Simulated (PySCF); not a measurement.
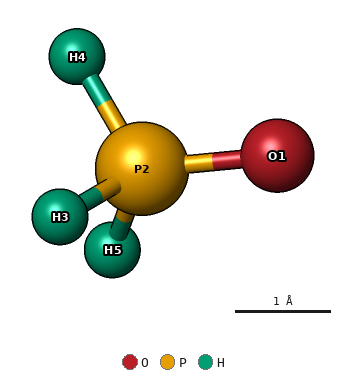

Fig. 1: The structure (ball-and-stick view, seen at a tilt; atoms are numbered from 1 in the order of the input). Bond lengths as drawn: H–P 1.42 Å and O–P 1.47 Å.

# PH3O: NMR shielding calculation

System: PH3O, SMILES O=[PH3].
Method: GIAO B97-2/pcSseg-2 NMR shielding, non-relativistic, gas phase (PySCF 2.14.0).

The geometry comes from this level: PBE0-D3(BJ)/def2-TZVP. Figures and captions count atoms from 1; the log counts them from 0 in places.

## The input
```
{"job": {"kind": "nmr", "xc": "B97-2", "basis": "pcSseg-2", "pop": false}, "charge": 0, "multiplicity": 1}
O      1.071260    -0.856825     0.735559
P      0.238351     0.028493    -0.098177
H     -0.732449     0.813400     0.569900
H      0.911493     1.017152    -0.856001
H     -0.553071    -0.586855    -1.098282
```

The first line tells a small driver script what to run in PySCF; the rest is the geometry in Å.

Launched with:
```bash
OMP_NUM_THREADS=1 python <driver script> task.json out
```

## The program's output
```
coarse grid: 4576 points
cycle   1  E = -418.2495713951  dE =  2.974e-01  |g| = 9.240e-01  |ddm| = 1.607e+00
cycle   2  E = -417.0767687259  dE =  1.173e+00  |g| = 2.436e+00  |ddm| = 3.095e+00
cycle   3  E = -418.4184168613  dE = -1.342e+00  |g| = 6.262e-02  |ddm| = 2.725e+00
cycle   4  E = -418.4194610406  dE = -1.044e-03  |g| = 2.336e-02  |ddm| = 8.863e-02
cycle   5  E = -418.4195987040  dE = -1.377e-04  |g| = 3.660e-03  |ddm| = 1.944e-02
cycle   6  E = -418.4196014254  dE = -2.721e-06  |g| = 8.572e-04  |ddm| = 3.372e-03
final grid: 39256 points
cycle   7  E = -418.4230519464  dE = -2.477e-05  |g| = 3.178e-03  |ddm| = 1.568e-02
cycle   8  E = -418.4230493928  dE =  2.554e-06  |g| = 4.585e-03  |ddm| = 4.311e-03
cycle   9  E = -418.4230530469  dE = -3.654e-06  |g| = 1.039e-03  |ddm| = 3.199e-03
cycle  10  E = -418.4230532485  dE = -2.015e-07  |g| = 1.619e-04  |ddm| = 7.053e-04
cycle  11  E = -418.4230532540  dE = -5.572e-09  |g| = 1.615e-05  |ddm| = 1.316e-04
cycle  12  E = -418.4230532541  dE = -3.280e-11  |g| = 8.422e-07  |ddm| = 9.588e-06
```

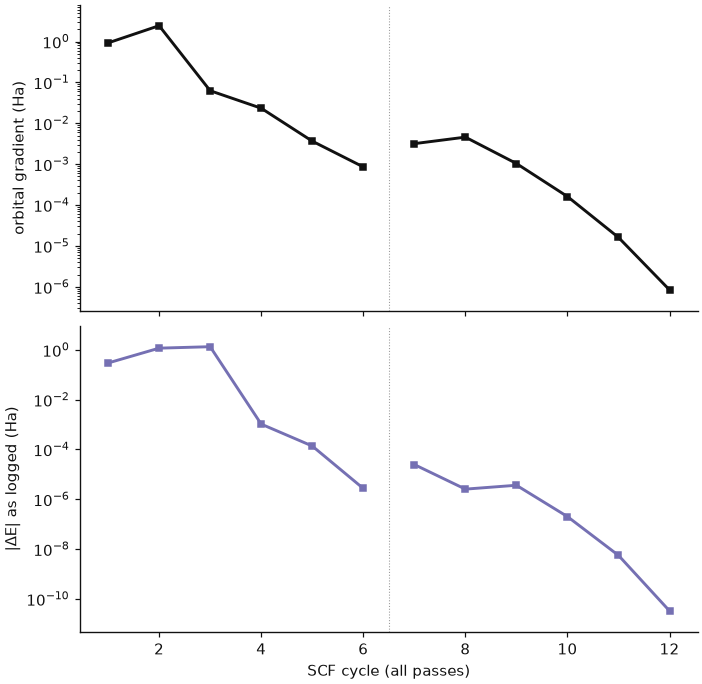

Fig. 2: Convergence of the self-consistent field: orbital gradient and size of the energy change against the SCF cycle. The dotted line marks the change from a coarse to the final integration grid. The first 6 cycles use a coarse grid, the final grid takes over at cycle 7, and the field converges after 12 cycles in all.

```
converged SCF energy = -418.4230532541

GIAO shielding tensors (ppm)
atom      isotropic    diamagn.    paramagn.     s11        s22        s33       span
  0 O      317.909     390.246     -72.337    169.050    392.230    392.446    223.397
  1 P      374.091     962.457    -588.366    265.370    265.464    591.437    326.067
  2 H       24.166      28.275      -4.110     20.955     21.470     30.073      9.118
  3 H       24.166      27.926      -3.760     20.954     21.469     30.073      9.119
  4 H       24.165      28.164      -3.999     20.956     21.472     30.069      9.113
```

## Summary

- outcome: converged
- total energy: −418.423053 hartree
- HOMO: −8.13 eV
- LUMO: 0.00 eV
- dipole moment: 3.77 D
- isotropic shielding, O: 317.9 ppm
- isotropic shielding, P: 374.1 ppm
- isotropic shielding, H: 24.2 ppm
- hardware: 1 CPU thread, shared host
- wall time: 1.7 s
- peak memory: 0.42 GiB

Hardware: one thread of AMD EPYC 9R45. The machine was shared with other jobs.
